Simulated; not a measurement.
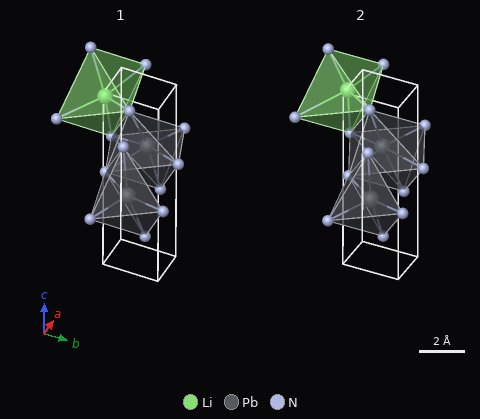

Two geometries of crystalline LiPb$_{2}$N$_{3}$ (built on the CaSm2S3-164 type type), drawn at one scale. One is the start of a relaxation, the other its converged end. A polyhedral model of the cell of the calculation, seen from a free direction.

Level of theory: DFT, PBEsol, plane waves, PAW. Settings: plane-wave cutoff 420 eV; k-point mesh 6 × 6 × 2; occupations fermi dirac; smearing width 0.05 eV; no spin polarisation; cell and atoms relaxed; force threshold 0.01 eV/Å; at most 120 steps.

### Which of the two is the end point?

Structure 2 is the relaxed one. Case: shaken. The Li atom moves most relative to the cell: 0.33 Å along [1 2 2]. Largest moves by element: Li 0.33 Å, Pb 0.25 Å, N 0.24 Å. Cell: a 3.419 → 3.371 Å (−1.4 %), b 3.430 → 3.372 Å (−1.7 %), c 8.097 → 8.163 Å (+0.8 %), α 89.9° → 88.1°, β 89.2° → 91.9°, γ 120.7° → 118.1°. Volume +0.3 %. Near-neighbour distances that change, for instance: N–Pb 2.459 → 2.847 Å, N–Pb 2.541 → 2.223 Å, Li–N 2.507 → 2.816 Å, Li–N 2.548 → 2.272 Å. Bond angles that change, for instance: N–Pb–N 80.7° → 93.5°, N–Pb–N 87.2° → 98.5°, N–Pb–N 90.6° → 101.8°. The space group (tolerance 0.01 Å) goes from P1 (No. 1) to C2 (No. 5). The energy falls by 181 meV per atom in 12 accepted moves (14 points after the start). Largest force component: 3.5 eV/Å at the start, 0.0026 eV/Å at the end. The pressure goes from 4.00 to 0.00 GPa. The SCF was repeated twice at an unchanged geometry on a basis and grid sized afresh for the cell, which shifted the energy by 0.4 meV per atom at most.

Limits of the set-up: the k-point mesh is coarse for a cell with partly filled bands.

Time and hardware: the PBEsol relaxation behind this (6 atoms in its input) needed 65 s on 2 threads of Arm Neoverse V1, with a peak memory of 0.38 GiB. Launch command: `dft run input.yaml --threads 2 --pin off --max-ram 2211MiB --backend cpu --events-out ev --progress --plain --runs-dir out`. The host was shared, so the time is rough. The program was a development build.
